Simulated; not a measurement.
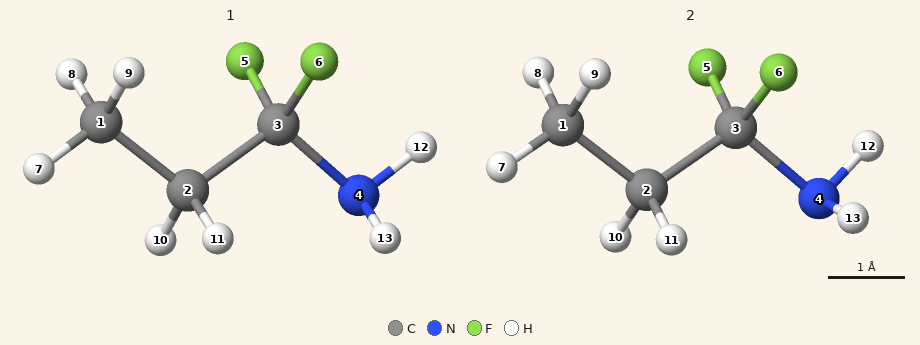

Two geometries of C3H7F2N, drawn at one scale. One is the start of a relaxation, the other its converged end. Style: ball-and-stick. Shown at a tilt.

Level of theory: RKS B3LYP/STO-3G. (no spin polarisation; force threshold 0.015 eV/Å; at most 40 steps)

> Which geometry has the lower energy?

Structure 1 is the relaxed one. The run was meant to prepare an end point of a later path (torsion) calculation, from a guessed geometry; whether the relaxed structure still is that end point isn't judged here. After 9 accepted moves (10 points after the start) the energy has fallen by 21.4 kcal/mol. Largest force component: 5.6 eV/Å at the start, 0.0074 eV/Å at the end. The line search rejected the trial step at point 7 of the run, counted from 0. H13 moves most after the best rigid fit: 0.29 Å. By element the largest moves are H 0.29 Å, F 0.14 Å, N 0.11 Å, C 0.06 Å. Near-neighbour distances that change, for instance: N4–H13 0.960 → 1.062 Å, C3–F5 1.330 → 1.402 Å, C3–F6 1.351 → 1.413 Å, C1–H9 1.162 → 1.101 Å. Among the angles between lasting bonds that change: N4–C3–F6 105.8° → 111.8°, C3–N4–H12 99.6° → 104.5°, C1–C2–H11 106.3° → 110.4°.

Limits of the set-up: STO-3G is a minimal basis, so the numbers are rough.

The B3LYP/STO-3G relaxation behind this (13 atoms in its input) took 36 s (wall time) on one thread of Arm Neoverse V1, with a peak memory of 0.12 GiB. Command: `dft run input.yaml --threads 1 --pin off --max-ram 2048MiB --backend cpu --events-out ev --progress --plain --runs-dir out`. The host was shared with other jobs. The program was a development build.
